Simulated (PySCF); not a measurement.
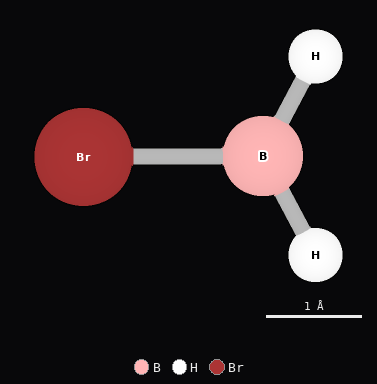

Fig. 1: The structure (ball-and-stick view, seen on its broad side).

**Frequency calculation, with input and output: BH2Br**

- system: BH2Br
- method: RKS PBE0-D4/def2-TZVP, density fitting (PySCF 2.14.0)

The geometry comes from this level: PBE0-D4/def2-TZVP.

### Output
```
Vibrations: 702.83 812.82 965.29 1191.52 2621.83 2743.69 cm⁻¹, zero-point energy 0.560284 eV
Total energy -70746.505362 eV, <S^2> 0.0000
```

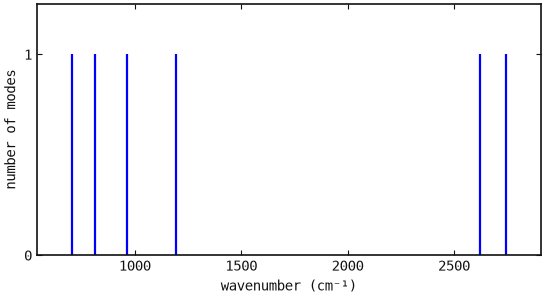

Fig. 2: Harmonic vibrational wavenumbers from the force constants; neighbouring modes closer than 9 cm⁻¹ are counted in one stick. 6 modes from 703 to 2744 cm⁻¹, none imaginary.

This output came from the following input.

### The input
```python
import json, numpy as np
from pyscf import gto, scf, dft, mp, cc
EV, BOHR = 27.211386245988, 0.529177210903
mol = gto.M(atom="""
B -0.927994 -0.497026 -0.262204
H -0.452730 -1.585738 -0.298151
H -1.131738 0.177754 -1.219121
Br -1.391079 0.208478 1.430192
""", basis="def2-tzvp", charge=0, spin=0, max_memory=8670, verbose=0)
def mean_field(mol, dm=None):
    mf = dft.RKS(mol, xc="pbe0").density_fit()
    mf.conv_tol = 1e-9; mf.grids.level = 4
    mf.kernel(dm0=dm)
    if not mf.converged: mf = mf.newton().run(mf.mo_coeff, mf.mo_occ)
    assert mf.converged
    return mf
def d4(mol):
    from pyscf.dispersion.dftd4 import DFTD4Dispersion
    real = gto.M(atom=[(mol.atom_pure_symbol(i), mol.atom_coord(i)) for i in range(4)], unit='B', charge=mol.charge, spin=None, basis='def2-svp', verbose=0)
    r = DFTD4Dispersion(real, xc="pbe0", atm=True).get_dispersion(grad=True); return r["energy"], r["gradient"]
def energy_and_gradient(mol, dm=None):
    mf = mean_field(mol, dm); e, g = d4(mol)
    return mf, (mf.e_tot + e) * EV, (mf.nuc_grad_method().kernel()[:4] + g) * EV / BOHR
out = {}
from pyscf.hessian import thermo
mf = mean_field(mol); n = mol.natm; h = mf.Hessian().kernel(); x0 = mol.atom_coords()
for i in range(n):
    for a in range(3):
        g = []
        for s in (1, -1):
            x = x0.copy(); x[i, a] += s * 0.005; g.append(d4(mol.set_geom_(x, unit='B', inplace=False))[1])
        h[i, :, a, :] += (g[0] - g[1]) / 0.01
for i in range(n): h[i, i] -= h[i].sum(0)  # translational sum rule: the analytic Hessian lacks the grid's response
w = thermo.harmonic_analysis(mol, h, imaginary_freq=False)['freq_wavenumber']; r = w[w > 0] * 1.239842e-4; T = [298.15, 498.15, 698.15, 898.15]
print("Vibrations: " + " ".join(f"{a:.2f}" for a in w) + f" cm⁻¹, zero-point energy {r.sum() / 2:.6f} eV")
A = [r.sum() / 2 + 8.617333e-5 * t * np.log(1 - np.exp(-r / 8.617333e-5 / t)).sum() for t in T]
out.update(energy=(mf.e_tot + d4(mol)[0]) * EV, converged=True, hessian=(h.transpose(0, 2, 1, 3).reshape(3 * n, -1) * EV / BOHR**2).round(5).tolist(), temperatures=T, free_energy=A)
out['s2'] = mf.spin_square()[0]; out['nelec'] = mol.nelec
print(f"Total energy {out['energy']:.6f} eV, <S^2> {out['s2']:.4f}")
json.dump(out, open("out.json", "w"), default=float)
```

Run as:
```bash
OMP_NUM_THREADS=4 python run.py
```

### Summary

| quantity | value |
| --- | --- |
| outcome | converged |
| total energy | −70746.5054 eV |
| hardware | 4 threads of Intel Xeon @ 2.50GHz, 180 GiB of memory available, shared host |
| wall time | 48 s (CPU time 2.4 min) |
| peak memory | 1.3 GiB |
